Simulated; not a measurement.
## Run report: GdGa2, geometry relaxation (part 1 of 2)

System: GdGa2 (3 atoms in the cell).
Method: DFT, PBE, plane waves, PAW, spin-polarised.

The structure was built on a prototype by a generator; it need not be a known phase. Figures and captions count atoms from 1; the log counts them from 0 in places.

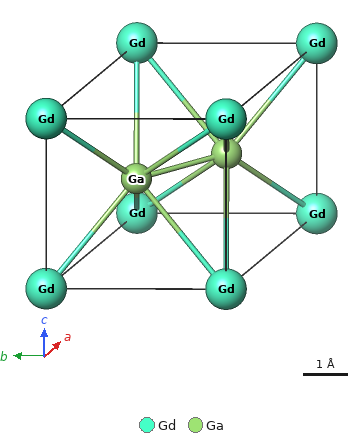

The starting structure (ball-and-stick view of the cell of the calculation, seen at an oblique angle). An atom can appear more than once, as a periodic image.

### Input file
```yaml
crystal:
  lattice:
    - [4.09799965, 0.0, 0.0]
    - [-2.04899982, 3.5489718, 0.0]
    - [0.0, 0.0, 4.43715855]
  atoms:
    - { symbol: Gd, position: [0.0, 0.0, 0.0], spin: 7.76 }
    - { symbol: Ga, position: [0.3333333333, 0.6666666667, 0.5] }
    - { symbol: Ga, position: [0.6666666667, 0.3333333333, 0.5] }
kpoints:
  mp_grid: { grid: [9, 9, 8] }
hamiltonian:
  xc: pbe
scf:
  occupations: { method: gaussian, width: 0.05 }
  lower_state_search: "off"
  eigensolver: { kind: davidson }
output:
  forces: true
  eigenvalues: true
  stress: true
magnetization:
  spin_polarized: true
relax:
  adjacent_minimum: "off"
  f_tol: 0.02
  max_steps: 80
  cell: { stress_tol: 0.05 }
  max_displacement: 0.3
```

Run as:
```bash
dft run input.yaml --threads 8 --pin off --max-ram 14336MiB --backend cpu --events-out ev --progress --plain --runs-dir out
```

### Log
```
Engine: dft, aarch64-unknown-linux-gnu
Pseudopotentials: kind: paw
Pseudopotential: Gd, paw, valence charge 18, recommended cutoff 420 eV (normal), Gd.paw
Pseudopotential: Ga, paw, valence charge 13, recommended cutoff 420 eV (normal), Ga.paw
Functional definition: PBE
  parameter kappa = 0.804
  parameter beta = 0.06672455060314922
  exchange = pbe_x(kappa = kappa, mu = beta*pi^2/3)
  correlation = pbe_c(beta = beta)
Crystal: 3 atoms, lattice volume = 64.533 Å³
Basis set: ecut = 420 eV, 1251 PW (Γ), exchange–correlation on 60×60×60 points (8 copies of the dense FFT grid, shifted against one another)
Bands: 32, of which v1, the nominal top of the filled ones, is band 22 counted from 1 (21 counted from 0)
Symmetry: 24 space group operations
Space group: P6/mmm (ITA 191), of the structure as read, at distance tolerance 4.0e-5 Å
Magnetic group: BNS 191.233 (UNI 1463), of the structure as read, at distance tolerance 4.0e-5 Å
k-points: 60 of 648
Non-local potential: Gd, projectors of the file, l = 0: 3, l = 1: 2, l = 2: 2, l = 3: 3
Non-local potential: Ga, projectors of the file, l = 0: 2, l = 1: 2, l = 2: 3, l = 3: 1
PAW form: soft (Blöchl's): semilocal exchange-correlation on the pseudo side does not see the compensation charge
PAW one-centre angular grid: Gd, 590 points (default); XC on 64 Gauss nodes
PAW one-centre angular grid: Ga, 590 points (default); XC on 64 Gauss nodes
Initial density: superposition of atomic densities (chi_scale 0.1, normalization cell, long waves kept (reshape's long-wave potential 0.00 eV rms))
Starting moments: Σ|m| = 7.76 μB on 1 of 3 sites
Initial wavefunctions: pseudopotential atomic-orbital guess
Functional: x = pbe(κ = 0.804, μ = 0.2195149727645171), c = pbe(β = 0.06672455060314922)
iter 1 solved again at ethr=3.78e-3 eV; its pass at ethr=1.00e-1 eV (dr2=1.66e0 eV) is discarded
SCF iter   1: F=—  HF=-16897.704192 eV  |F-HF|=—  |Δ(HF+E_count)|=         —  Δρ=1.89e-1 (↑1.54e-1 ↓1.89e-1)  dr2=1.68e0  dr2_m=1.71e1  M=7.626 μB ∫|m|=7.743 μB  β_m=1.00  ethr=3.78e-3  ⟨swp⟩=4.2  Hψ=18657  notcnv=0
preconditioner: auto → Kerker (q_TF=auto, 2.560 Å⁻¹)  [metal: Δε(μ)=0.015 eV  Ē_g=12.986 eV  σ=0.050 eV  W_gap=0.16  n_scr=20 (ndim 8)  ℏωp=30.0 eV  f_vac=0.000  D(μ)=2.01/eV (n_scr^D=20)]
spin=Collinear: Kerker preconditioning applied to the charge; magnetization (m = ρ↑ − ρ↓) channel mixes plain (no charge-response kernel on spin).
SCF iter   2: F=—  HF=-16894.511441 eV  |F-HF|=—  |Δ(HF+E_count)|=    3.19e0  Δρ=1.94e-2 (↑1.69e-2 ↓1.94e-2)  dr2=6.47e-1  dr2_m=4.13e-2  M=7.045 μB ∫|m|=7.150 μB  β_m=0.30  ethr=3.78e-3  ⟨swp⟩=4.0  Hψ=9618  notcnv=0  defer=4
SCF iter   3: F=—  HF=-16897.577818 eV  |F-HF|=—  |Δ(HF+E_count)|=    3.07e0  Δρ=2.71e-2 (↑1.05e-2 ↓2.71e-2)  dr2=5.57e-1  dr2_m=9.68e-2  M=7.274 μB ∫|m|=7.400 μB  β_m=0.30  ethr=1.47e-3  ⟨swp⟩=3.7  Hψ=8805  notcnv=0  defer=3
SCF iter   4: F=—  HF=-16898.864633 eV  |F-HF|=—  |Δ(HF+E_count)|=    1.29e0  Δρ=1.77e-2 (↑5.72e-3 ↓1.77e-2)  dr2=2.52e-1  dr2_m=4.27e-2  M=7.259 μB ∫|m|=7.377 μB  β_m=0.30  ethr=1.27e-3  ⟨swp⟩=2.7  Hψ=7857  notcnv=0  defer=2
SCF iter   5: F=—  HF=-16899.490202 eV  |F-HF|=—  |Δ(HF+E_count)|=   6.26e-1  Δρ=7.14e-3 (↑6.45e-3 ↓7.14e-3)  dr2=3.15e-2  dr2_m=2.06e-2  M=7.227 μB ∫|m|=7.327 μB  β_m=0.30  ethr=5.72e-4  ⟨swp⟩=3.1  Hψ=9019  notcnv=0  defer=2
SCF iter   6: F=—  HF=-16899.789290 eV  |F-HF|=—  |Δ(HF+E_count)|=   2.99e-1  Δρ=4.64e-3 (↑4.64e-3 ↓3.35e-3)  dr2=7.73e-3  dr2_m=7.34e-3  M=7.207 μB ∫|m|=7.298 μB  β_m=0.30  ethr=7.17e-5  ⟨swp⟩=3.6  Hψ=9095  notcnv=0  defer=8
SCF iter   7: F=—  HF=-16899.933351 eV  |F-HF|=—  |Δ(HF+E_count)|=   1.44e-1  Δρ=3.09e-3 (↑3.09e-3 ↓1.83e-3)  dr2=3.61e-3  dr2_m=2.63e-3  M=7.192 μB ∫|m|=7.281 μB  β_m=0.30  ethr=1.76e-5  ⟨swp⟩=4.2  Hψ=10932  notcnv=0  defer=3
SCF iter   8: F=—  HF=-16900.006150 eV  |F-HF|=—  |Δ(HF+E_count)|=   7.28e-2  Δρ=2.11e-3 (↑1.93e-3 ↓2.11e-3)  dr2=3.89e-4  dr2_m=2.20e-3  M=7.195 μB ∫|m|=7.283 μB  β_m=1.00  ethr=8.20e-6  ⟨swp⟩=3.0  Hψ=9105  notcnv=0  defer=2
SCF iter   9: F=—  HF=-16900.038565 eV  |F-HF|=—  |Δ(HF+E_count)|=   3.24e-2  Δρ=6.35e-4 (↑3.46e-4 ↓6.35e-4)  dr2=2.68e-4  dr2_m=1.05e-4  M=7.171 μB ∫|m|=7.252 μB  β_m=0.30  ethr=8.85e-7  ⟨swp⟩=4.2  Hψ=10429  notcnv=0
SCF iter  10: F=—  HF=-16900.059843 eV  |F-HF|=—  |Δ(HF+E_count)|=   2.13e-2  Δρ=8.11e-4 (↑2.93e-4 ↓8.11e-4)  dr2=5.33e-4  dr2_m=8.86e-5  M=7.171 μB ∫|m|=7.251 μB  β_m=0.30  ethr=6.10e-7  ⟨swp⟩=3.2  Hψ=8362  notcnv=0
Mixer restart at iter 10: flushing history
spin-set hold released at iteration 10 (site moments contracting): the magnetisation degrees of freedom join the quasi-Newton model from the next iteration; the mixer history was flushed
SCF iter  11: F=—  HF=-16900.070635 eV  |F-HF|=—  |Δ(HF+E_count)|=   1.08e-2  Δρ=5.75e-4 (↑2.46e-4 ↓5.75e-4)  dr2=2.77e-4  dr2_m=5.01e-5  M=7.169 μB ∫|m|=7.248 μB  β_m=0.65  ethr=6.10e-7  ⟨swp⟩=3.5  Hψ=8083  notcnv=0
SCF iter  12: F=—  HF=-16900.081977 eV  |F-HF|=—  |Δ(HF+E_count)|=   1.13e-2  Δρ=9.19e-4 (↑4.14e-4 ↓9.19e-4)  dr2=1.18e-3  dr2_m=4.31e-5  M=7.167 μB ∫|m|=7.244 μB  β_m=0.54  ethr=6.10e-7  ⟨swp⟩=4.1  Hψ=9729  notcnv=0  defer=1
SCF iter  13: F=—  HF=-16900.081705 eV  |F-HF|=—  |Δ(HF+E_count)|=   2.72e-4  Δρ=1.39e-4 (↑1.03e-4 ↓1.39e-4)  dr2=3.43e-5  dr2_m=2.27e-6  M=7.162 μB ∫|m|=7.238 μB  β_m=0.69  ethr=6.10e-7  ⟨swp⟩=3.7  Hψ=8651  notcnv=0
SCF iter  14: F=—  HF=-16900.081696 eV  |F-HF|=—  |Δ(HF+E_count)|=   8.89e-6  Δρ=7.60e-5 (↑7.60e-5 ↓7.41e-5)  dr2=1.69e-5  dr2_m=6.54e-7  M=7.161 μB ∫|m|=7.236 μB  β_m=0.68  ethr=7.80e-8  ⟨swp⟩=3.3  Hψ=8890  notcnv=0
SCF iter  15: F=—  HF=-16900.081697 eV  |F-HF|=—  |Δ(HF+E_count)|=   2.69e-7  Δρ=6.89e-5 (↑3.44e-5 ↓6.89e-5)  dr2=2.85e-6  dr2_m=8.76e-7  M=7.159 μB ∫|m|=7.234 μB  β_m=0.71  ethr=3.84e-8  ⟨swp⟩=3.1  Hψ=8310  notcnv=0
SCF iter  16: F=—  HF=-16900.081698 eV  |F-HF|=—  |Δ(HF+E_count)|=   1.41e-6  Δρ=4.55e-5 (↑1.97e-5 ↓4.55e-5)  dr2=1.79e-6  dr2_m=3.20e-7  M=7.159 μB ∫|m|=7.234 μB  β_m=0.85  ethr=6.49e-9  ⟨swp⟩=4.0  Hψ=8966  notcnv=0
iter 17 solved again at ethr=2.37e-10 eV; its pass at ethr=4.06e-9 eV (dr2=1.04e-7 eV) is discarded
SCF iter  17: F=—  HF=-16900.081699 eV  |F-HF|=—  |Δ(HF+E_count)|=   8.90e-7  Δρ=8.66e-6 (↑4.97e-6 ↓8.66e-6)  dr2=1.01e-7  dr2_m=1.45e-8  M=7.158 μB ∫|m|=7.233 μB  β_m=0.93  ethr=2.37e-10  ⟨swp⟩=3.7  Hψ=15457  notcnv=0
SCF iter  18: F=-16900.081699 eV  HF=-16900.081699 eV  |F-HF|=1.01e-8  |Δ(HF+E_count)|=   7.69e-8  Δρ=4.03e-6 (↑1.39e-6 ↓4.03e-6)  dr2=1.55e-8  dr2_m=1.80e-9  M=7.158 μB ∫|m|=7.233 μB  ethr=2.31e-10  ⟨swp⟩=3.5  Hψ=7717  notcnv=0
the search or the solves at the SCF's close seem to have found levels that the self-consistency loop had missed (the run counts 2). By its estimate they hold under 1e-12 electrons; where the run keeps them, the occupations were computed again with them
SCF 1 converged in 18 iterations: F = -16900.081699 eV  dr2 = 1.55e-8
  Residual-converged pass: ⟨swp⟩=3.2  Hψ=8224  notcnv=0  max |occ|·‖R‖ = 6.7e-6 eV (tolerance 6.7e-6 eV)  dr2=1.63e-8  dr2_m=1.70e-9  dr2_onsite=8.95e-9  max |Δocc| = 3.0e-10
  greatest PAW one-centre occupation: 0.998 electrons in one spin orbital (limit 2), on the Gd atom at site 0 (counted from 0), in its partial waves of l = 0
relax step   1: F+E_penalty+E_count = -16900.08169893 eV  Δ(F+E_penalty+E_count) = +0.000e0 eV  max|allowed force component| = 1.419e-16 eV/Å  Δτ_max = 0.0000 Å  P = +2.736 GPa  Ω = 64.533 Å³  (18 SCF iters, dr2 threshold 1.00e-7 eV, accepted)
Crystal: 3 atoms, lattice volume = 64.279 Å³
Basis set: ecut = 420 eV, 1209 PW (Γ), exchange–correlation on 60×60×60 points (8 copies of the dense FFT grid, shifted against one another)
Initial density: handed on by an earlier stage of this run
Starting moments: Σ|m| = 7.76 μB on 1 of 3 sites; this step starts from the density that it was given
Initial wavefunctions: those handed on with the density
iter 1 solved again at ethr=2.98e-5 eV; its pass at ethr=1.00e-1 eV (dr2=1.31e-2 eV) is discarded
SCF iter   1: F=—  HF=-16900.196198 eV  |F-HF|=—  |Δ(HF+E_count)|=         —  Δρ=8.61e-3 (↑7.68e-3 ↓8.61e-3)  dr2=1.32e-2  dr2_m=3.74e-2  M=7.124 μB ∫|m|=7.218 μB  β_m=0.30  ethr=2.98e-5  ⟨swp⟩=6.8  Hψ=26065  notcnv=1
preconditioner: auto → Kerker (q_TF=auto, 2.561 Å⁻¹)  [metal: Δε(μ)=0.022 eV  Ē_g=14.185 eV  σ=0.050 eV  W_gap=0.24  n_scr=20 (ndim 8)  ℏωp=30.0 eV  f_vac=0.000  D(μ)=0.87/eV (n_scr^D=2)]
spin=Collinear: Kerker preconditioning applied to the charge; magnetization (m = ρ↑ − ρ↓) channel mixes plain (no charge-response kernel on spin).
SCF iter   2: F=—  HF=-16900.205095 eV  |F-HF|=—  |Δ(HF+E_count)|=   8.90e-3  Δρ=6.24e-3 (↑5.56e-3 ↓6.24e-3)  dr2=7.66e-3  dr2_m=1.95e-2  M=7.125 μB ∫|m|=7.220 μB  β_m=0.65  ethr=2.98e-5  ⟨swp⟩=2.5  Hψ=6912  notcnv=0  defer=2
SCF iter   3: F=—  HF=-16900.215667 eV  |F-HF|=—  |Δ(HF+E_count)|=   1.06e-2  Δρ=1.09e-3 (↑5.73e-4 ↓1.09e-3)  dr2=2.11e-3  dr2_m=7.91e-5  M=7.118 μB ∫|m|=7.211 μB  β_m=0.52  ethr=1.74e-5  ⟨swp⟩=3.5  Hψ=9282  notcnv=0  defer=3
SCF iter   4: F=—  HF=-16900.215064 eV  |F-HF|=—  |Δ(HF+E_count)|=   6.04e-4  Δρ=3.39e-4 (↑1.96e-4 ↓3.39e-4)  dr2=2.51e-4  dr2_m=1.17e-5  M=7.122 μB ∫|m|=7.218 μB  β_m=0.76  ethr=4.79e-6  ⟨swp⟩=3.5  Hψ=8206  notcnv=0  defer=1
SCF iter   5: F=—  HF=-16900.215039 eV  |F-HF|=—  |Δ(HF+E_count)|=   2.51e-5  Δρ=1.19e-4 (↑1.19e-4 ↓1.04e-4)  dr2=3.28e-5  dr2_m=2.10e-6  M=7.122 μB ∫|m|=7.216 μB  β_m=0.76  ethr=5.70e-7  ⟨swp⟩=3.1  Hψ=8012  notcnv=0  defer=2
SCF iter   6: F=—  HF=-16900.215034 eV  |F-HF|=—  |Δ(HF+E_count)|=   4.40e-6  Δρ=5.64e-5 (↑5.62e-5 ↓5.64e-5)  dr2=9.38e-6  dr2_m=3.52e-7  M=7.122 μB ∫|m|=7.216 μB  β_m=0.64  ethr=7.45e-8  ⟨swp⟩=4.0  Hψ=8888  notcnv=0
SCF iter   7: F=—  HF=-16900.215028 eV  |F-HF|=—  |Δ(HF+E_count)|=   6.05e-6  Δρ=2.60e-5 (↑2.33e-5 ↓2.60e-5)  dr2=2.08e-6  dr2_m=5.35e-8  M=7.122 μB ∫|m|=7.216 μB  β_m=0.82  ethr=2.13e-8  ⟨swp⟩=4.0  Hψ=9384  notcnv=0
SCF iter   8: F=—  HF=-16900.215028 eV  |F-HF|=—  |Δ(HF+E_count)|=   1.69e-7  Δρ=1.40e-5 (↑9.45e-6 ↓1.40e-5)  dr2=5.42e-7  dr2_m=5.72e-9  M=7.122 μB ∫|m|=7.216 μB  β_m=0.88  ethr=4.72e-9  ⟨swp⟩=3.1  Hψ=7276  notcnv=0
iter 9 solved again at ethr=5.65e-11 eV; its pass at ethr=1.23e-9 eV (dr2=2.49e-8 eV) is discarded
SCF iter   9: F=-16900.215028 eV  HF=-16900.215028 eV  |F-HF|=1.17e-8  |Δ(HF+E_count)|=   9.59e-8  Δρ=2.47e-6 (↑2.33e-6 ↓2.47e-6)  dr2=2.29e-8  dr2_m=2.84e-10  M=7.122 μB ∫|m|=7.216 μB  ethr=5.65e-11  ⟨swp⟩=4.3  Hψ=15401  notcnv=0
the search or the solves at the SCF's close seem to have found levels that the self-consistency loop had missed (the run counts 2). By its estimate they hold under 1e-12 electrons; where the run keeps them, the occupations were computed again with them
SCF 2 converged in 9 iterations: F = -16900.215028 eV  dr2 = 2.29e-8
  Residual-converged pass: ⟨swp⟩=3.0  Hψ=7378  notcnv=0  max |occ|·‖R‖ = 1.1e-5 eV (tolerance 1.2e-5 eV)  dr2=2.25e-8  dr2_m=2.84e-10  dr2_onsite=1.60e-8  max |Δocc| = 5.6e-9
relax step   2: F+E_penalty+E_count = -16900.21502824 eV  Δ(F+E_penalty+E_count) = -1.333e-1 eV  max|allowed force component| = 2.097e-16 eV/Å  Δτ_max = 0.0000 Å  P = +1.319 GPa  Ω = 64.279 Å³  energy of the carried Pulay correction = +5.783e-5 eV  (9 SCF iters, dr2 threshold 3.00e-7 eV, accepted)
Crystal: 3 atoms, lattice volume = 64.827 Å³
Basis set: ecut = 420 eV, 1231 PW (Γ), exchange–correlation on 60×60×60 points (8 copies of the dense FFT grid, shifted against one another)
iter 1 solved again at ethr=4.61e-6 eV; its pass at ethr=1.00e-1 eV (dr2=2.03e-3 eV) is discarded
SCF iter   1: F=—  HF=-16900.224187 eV  |F-HF|=—  |Δ(HF+E_count)|=         —  Δρ=3.14e-3 (↑2.34e-3 ↓3.14e-3)  dr2=2.64e-3  dr2_m=4.08e-3  M=7.117 μB ∫|m|=7.209 μB  β_m=0.30  ethr=4.61e-6  ⟨swp⟩=6.2  Hψ=25398  notcnv=4
preconditioner: auto → Kerker (q_TF=auto, 2.558 Å⁻¹)  [metal: Δε(μ)=0.049 eV  Ē_g=14.197 eV  σ=0.050 eV  W_gap=0.49  n_scr=20 (ndim 8)  ℏωp=29.9 eV  f_vac=0.000  D(μ)=0.95/eV (n_scr^D=2)]
spin=Collinear: Kerker preconditioning applied to the charge; magnetization (m = ρ↑ − ρ↓) channel mixes plain (no charge-response kernel on spin).
SCF iter   2: F=—  HF=-16900.224802 eV  |F-HF|=—  |Δ(HF+E_count)|=   6.15e-4  Δρ=1.98e-3 (↑1.77e-3 ↓1.98e-3)  dr2=7.51e-4  dr2_m=1.96e-3  M=7.120 μB ∫|m|=7.214 μB  β_m=0.51  ethr=4.61e-6  ⟨swp⟩=2.9  Hψ=7510  notcnv=0  defer=1
preconditioner: auto → Resta (q_TF=auto, 2.558 Å⁻¹)  ε∞=5.4  [insulator: Δε(μ)=0.052 eV  Ē_g=14.202 eV  σ=0.050 eV  W_gap=0.51  n_scr=20 (ndim 8)  ℏωp=29.9 eV  f_vac=0.000  D(μ)=0.95/eV (n_scr^D=2)  ε∞_Penn≈5.4]
spin=Collinear: Resta preconditioning applied to the charge; magnetization (m = ρ↑ − ρ↓) channel mixes plain (no charge-response kernel on spin).
SCF iter   3: F=—  HF=-16900.225821 eV  |F-HF|=—  |Δ(HF+E_count)|=   1.02e-3  Δρ=1.05e-3 (↑5.29e-4 ↓1.05e-3)  dr2=8.64e-4  dr2_m=2.55e-4  M=7.119 μB ∫|m|=7.212 μB  β_m=0.46  ethr=1.71e-6  ⟨swp⟩=3.1  Hψ=7992  notcnv=0
iter 4 solved again at ethr=3.09e-8 eV; its pass at ethr=1.71e-6 eV (dr2=1.36e-5 eV) is discarded
SCF iter   4: F=—  HF=-16900.225737 eV  |F-HF|=—  |Δ(HF+E_count)|=   8.40e-5  Δρ=1.21e-4 (↑7.92e-5 ↓1.21e-4)  dr2=1.39e-5  dr2_m=2.93e-6  M=7.122 μB ∫|m|=7.217 μB  β_m=0.73  ethr=3.09e-8  ⟨swp⟩=3.6  Hψ=15138  notcnv=0
SCF iter   5: F=—  HF=-16900.225746 eV  |F-HF|=—  |Δ(HF+E_count)|=   9.04e-6  Δρ=6.84e-5 (↑4.30e-5 ↓6.84e-5)  dr2=4.99e-6  dr2_m=3.59e-7  M=7.123 μB ∫|m|=7.218 μB  β_m=0.74  ethr=3.09e-8  ⟨swp⟩=3.2  Hψ=8409  notcnv=0
SCF iter   6: F=—  HF=-16900.225745 eV  |F-HF|=—  |Δ(HF+E_count)|=   1.33e-6  Δρ=2.51e-5 (↑2.51e-5 ↓2.22e-5)  dr2=8.02e-7  dr2_m=1.92e-8  M=7.123 μB ∫|m|=7.218 μB  β_m=0.68  ethr=1.13e-8  ⟨swp⟩=4.1  Hψ=10238  notcnv=0
SCF iter   7: F=-16900.225745 eV  HF=-16900.225745 eV  |F-HF|=1.02e-9  |Δ(HF+E_count)|=   2.31e-7  Δρ=5.91e-6 (↑5.91e-6 ↓3.87e-6)  dr2=4.91e-8  dr2_m=2.67e-9  M=7.123 μB ∫|m|=7.218 μB  ethr=1.82e-9  ⟨swp⟩=3.3  Hψ=7925  notcnv=0
SCF 3 converged in 7 iterations: F = -16900.225745 eV  dr2 = 4.91e-8
  Residual-converged pass: ⟨swp⟩=3.6  Hψ=9001  notcnv=0  max |occ|·‖R‖ = 1.1e-5 eV (tolerance 1.2e-5 eV)  dr2=4.24e-8  dr2_m=2.01e-9  dr2_onsite=5.04e-8  max |Δocc| = 9.8e-9
relax step   3: F+E_penalty+E_count = -16900.22574485 eV  Δ(F+E_penalty+E_count) = -1.072e-2 eV  max|allowed force component| = 1.234e-16 eV/Å  Δτ_max = 0.0000 Å  P = +0.257 GPa  Ω = 64.827 Å³  energy of the carried Pulay correction = -1.065e-4 eV  (7 SCF iters, dr2 threshold 3.00e-7 eV, accepted)
Crystal: 3 atoms, lattice volume = 65.034 Å³
iter 1 solved again at ethr=4.02e-7 eV; its pass at ethr=1.00e-1 eV (dr2=1.77e-4 eV) is discarded
```

Time and hardware: the run behind this (3 atoms in its input) took 17 s on 8 threads of Arm Neoverse V2, with a peak memory of 0.49 GiB. The host was shared, and the program was a development build.
